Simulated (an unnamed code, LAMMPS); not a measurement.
# Electronic structure of rapidly quenched Fe77P23 (at. %) (66 atoms), part 2 of 2

What does DFT give for rapidly quenched Fe77P23 (at. %) (66 atoms) as built?

unnamed code; Kohn-Sham DFT, PBE, PAW (set soft_2), plane waves.

The cell: 51 Fe and 15 P. The quench rate of 100 K/ps far exceeds what a furnace or splat quench reaches. The network of bonds at the start is that of the classical potential that made the cell.

So far. Step 3 (Plane-wave single point): Neighbours are counted within 3.23 Å (Fe-Fe), 3.18 Å (Fe-P).

## 3. Plane-wave single point (continued)

States in the cell by windows of 1 eV, zero at the Fermi level; the larger projections on atomic orbitals stand beside the total:

```tsv
from (eV)	to (eV)	total up	total down	Fe d	P p	Fe s	P s
-18	-13	0.0	0.0	0.0	0.0	0.0	0.0
-13	-12	1.8	1.9	0.2	0.1	1.3	2.1
-12	-11	4.8	5.0	0.6	0.3	2.2	6.6
-11	-10	5.9	6.2	0.9	0.5	1.7	8.8
-10	-9	2.6	1.8	0.4	0.2	0.4	3.3
-9	-8	0.0	0.0	0.0	0.0	0.0	0.0
-8	-7	0.7	0.1	0.1	0.1	0.5	0.1
-7	-6	6.9	5.5	1.7	4.3	5.7	0.6
-6	-5	13.3	9.4	6.0	9.3	6.4	0.6
-5	-4	29.7	13.5	23.8	11.2	6.8	0.6
-4	-3	53.7	17.2	54.2	9.1	5.5	0.6
-3	-2	62.4	32.6	79.7	7.4	4.5	0.6
-2	-1	64.7	47.8	100.0	5.4	2.9	0.7
-1	0	49.4	43.9	82.3	5.0	2.5	0.8
0	1	18.1	45.7	51.9	6.3	2.6	0.7
1	2	12.7	63.3	62.7	7.3	2.9	0.7
2	3	9.5	29.9	24.7	7.4	3.8	0.6
3	4	6.9	12.0	6.3	3.9	4.2	0.4
4	5	8.3	8.3	3.0	2.2	4.9	0.4
```

The stored curve holds about 481 of the 891 electrons; the rest, give or take the few that broadening carries across the Fermi level, lie in deeper levels below its range.

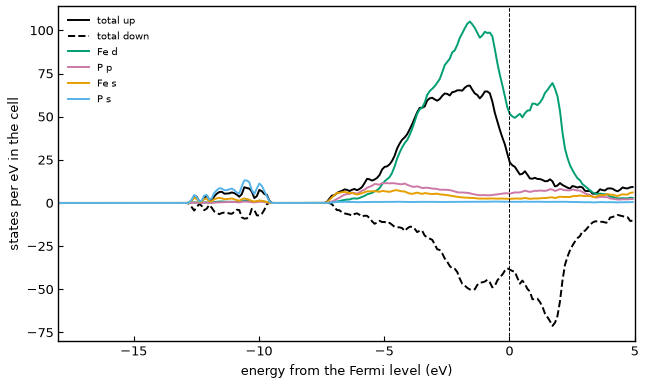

Total and projected density of states, with the broadening of the input. Down spins are drawn downwards.

The levels nearest the highest filled one (over half full), pooled over k-points and spins:

```tsv
level less the highest filled one (eV)	occupation
-0.0136	0.595
-0.0123	0.588
-0.005	0.547
-0.0039	0.541
-0.0031	0.537
0	0.519
0.0036	0.499
0.0054	0.489
0.0064	0.483
0.0074	0.477
0.0084	0.472
0.0096	0.465
```

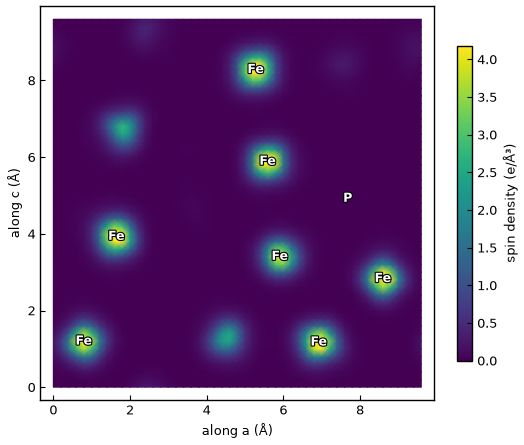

Spin density in the ac plane at fractional y = 0.516, with atoms of Fe and P within 0.2 Å of it. The map starts off the cell's origin, so that atoms lie inside it.

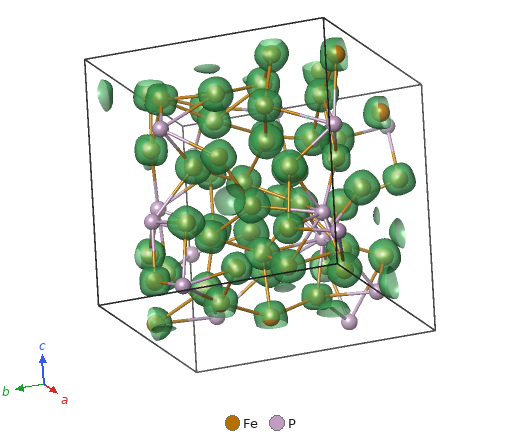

Surface of spin density = 0.54 e/Å³, which holds about 70 % of the integral of its size. Bonds to atoms that aren't drawn are left out.

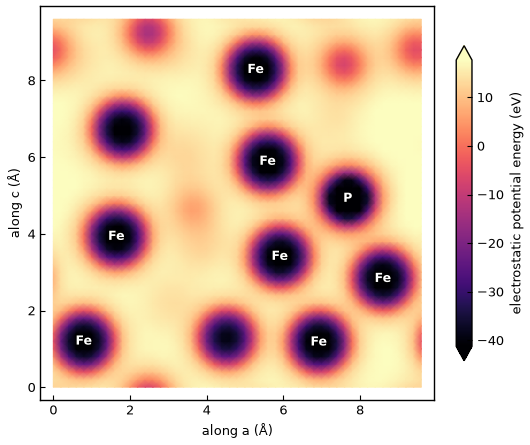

Electrostatic potential energy in the ac plane at fractional y = 0.516, with atoms of Fe and P within 0.2 Å of it. With pseudopotentials it is smooth inside the atoms' cores, unlike the true potential. The map starts off the cell's origin, so that atoms lie inside it.

The cell holds a total moment of 111 μB; no search proves this magnetic order the lowest. Within 0.4 eV of the Fermi level the largest share is Fe d (87 % of the projected weight).

## 4. Structure statistics

Bonds and neighbours are counted at the geometry of the runs.

Density 6.22 g/cm³, 13.40 Å³ an atom.

g(r), total and by pair (bins of 0.2 Å):

```tsv
r (Å)	total	Fe-Fe	Fe-P	P-P
2.10	0.17	0.06	0.39	0.00
2.30	2.06	1.49	3.34	0.00
2.50	3.04	3.60	2.52	0.00
2.70	1.98	2.85	0.77	0.00
2.90	1.02	1.58	0.17	0.35
3.10	0.49	0.54	0.05	2.92
3.30	0.32	0.20	0.04	3.69
3.50	0.46	0.27	0.33	3.54
3.70	0.95	0.59	1.57	0.92
3.90	0.89	0.64	1.35	0.64
4.10	1.08	1.08	1.18	0.37
4.30	1.19	1.32	1.00	0.85
4.50	1.32	1.56	0.95	1.07
4.70	1.23	1.26	1.29	0.29
```

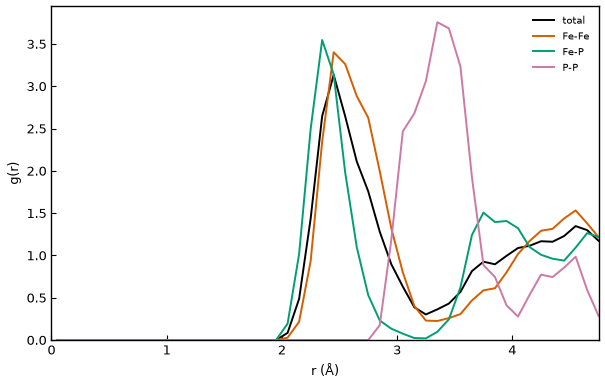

Pair distribution functions, lightly smoothed.

Bonds by pair of elements; cutoffs follow the first minimum of g(r), held within bounds set by covalent radii, and pairs that aren't listed don't count as bonded:

```tsv
pair A-B	cutoff (Å)	bonds	mean length (Å)	spread (Å)	shortest (Å)	B about A	A about B
Fe-Fe	3.23	259	2.66	0.221	2.18	10.2	10.2
Fe-P	3.18	93	2.45	0.174	2.15	1.82	6.2
```

How many atoms have how many bonded neighbours:

```tsv
element	mean	4	5	6	7	8	9	10	11	12	13	14
Fe	12.0	0	0	0	0	0	0	6	11	16	14	4
P	6.2	1	5	5	1	1	1	1	0	0	0	0
```

Bond length by coordination (bonds to H left out):

```tsv
element	coordination	atoms	mean bond length (Å)
Fe	10	6	2.61
Fe	11	11	2.57
Fe	12	16	2.62
Fe	13	14	2.66
Fe	14	4	2.67
P	4	1	2.50
P	5	5	2.46
P	6	5	2.44
P	7	1	2.50
P	8	1	2.39
P	9	1	2.43
P	10	1	2.43
```

For some of the pairs, g(r) has its first main peak near 2.5 Å (Fe-Fe), 2.4 Å (Fe-P) and 3.4 Å (P-P). By these cutoffs 31 % of Fe atoms have 12 and 33 % of P atoms have 5 and as many 6 bonded neighbours.

The surroundings of Fe25, which has 10 bonded neighbours where the commonest count for Fe is 12, nearest first, numbered as they follow in the input and with coordinates relative to it.

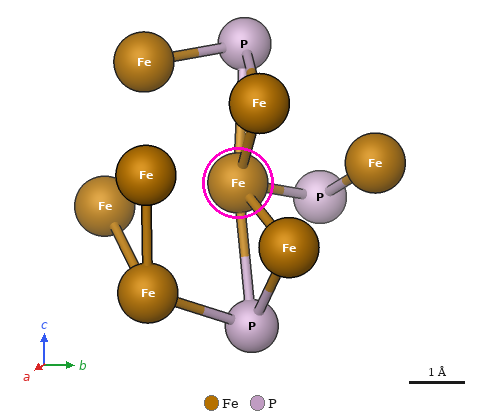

The atoms of the table, within 2.9 Å (arrows a, b, c point along x, y, z); some may hide others; the central atom is ringed.

```tsv
atom	x	y	z	distance (Å)	bonds	moment (μB)	Fx	Fy	Fz (eV/Å)
Fe25	0.00	0.00	0.00	0.00	10	2.17	-1.00	0.20	-0.14
P59	-2.00	1.10	-0.54	2.35	5	-0.13	0.22	0.37	0.40
Fe13	1.74	1.34	-0.88	2.36	13	2.39	0.20	-0.66	0.19
Fe34	1.51	0.73	1.74	2.42	13	2.53	-0.15	0.46	1.13
Fe1	0.29	-2.43	-0.47	2.49	10	2.04	-0.72	0.52	0.29
P57	-1.05	-0.11	2.41	2.63	5	-0.10	1.13	0.89	-0.31
Fe45	0.08	2.59	0.47	2.64	11	2.20	-1.38	-0.79	0.77
Fe39	2.29	-1.22	0.46	2.64	12	2.28	-0.88	-0.60	-0.09
P65	0.15	0.29	-2.62	2.64	7	-0.10	0.05	-0.01	1.31
Fe8	0.71	-1.61	2.30	2.89	12	1.84	-0.83	-0.31	-0.20
Fe21	1.96	-1.26	-1.78	2.93	11	2.23	-0.30	0.44	-1.37
```

The column of bonds counts only the pairs Fe-Fe within 3.23 Å, Fe-P within 3.18 Å; other neighbours, such as metal atoms beside each other in a compound, aren't counted, and periodic images can show an atom twice.

## 5. What came out

| Item | Value |
| --- | --- |
| free energy per atom | -3633.8384 eV/atom |
| pressure | -5.365 GPa |
| r.m.s. force component | 0.6188 eV/Å |
| wall time of the 1 DFT run | 4 min |

117 levels are partly filled, by over 2 % (on the run's k-points): no clear gap opens at this level. Levels of broken or missing bonds inside a gap of the host would look the same. The cell holds a total moment of 111 μB; no search proves this magnetic order the lowest. With the cutoffs above, 31 % of Fe atoms have 12 and 33 % of P atoms have 5 and as many 6 bonded neighbours.

What to keep in mind: In the spin-polarised runs the search for a state of lower energy was switched off. The force components of 0.62 eV/Å r.m.s. come partly from thermal motion and partly from the difference between the classical potential and DFT. The run was spin polarised, started with 51 parallel moments, ending at 110.5 μB in the cell; that starting order needn't be the real material's, and it bears on forces, charges and levels. The pressure of -5.4 GPa is that of one thermal frame, in which the classical model's bond lengths enter as well as the volume, without the kinetic term.

Wall times in the study that this comes from, which may hold more runs than are used here (Fe17P5, 66 atoms), on shared hosts:

| program | run | level | k-mesh | cutoff | hardware | wall time |
| --- | --- | --- | --- | --- | --- | --- |
| unnamed code | SCF and DOS | PBE, spin-polarised | 2×2×2 | 420 eV | 8 threads of Intel Xeon 6975P-C (Granite Rapids) | 4 min |

[Logs are printed without paths, hosts, clocks, repeated set-up lines and the standing remarks that a program may print on its own settings, such as how far it seeks lower states.]

[Hosts, paths, dates, database ids (printed as entryN), source tags and the programs' standing remarks are cut or masked in the printed files.]
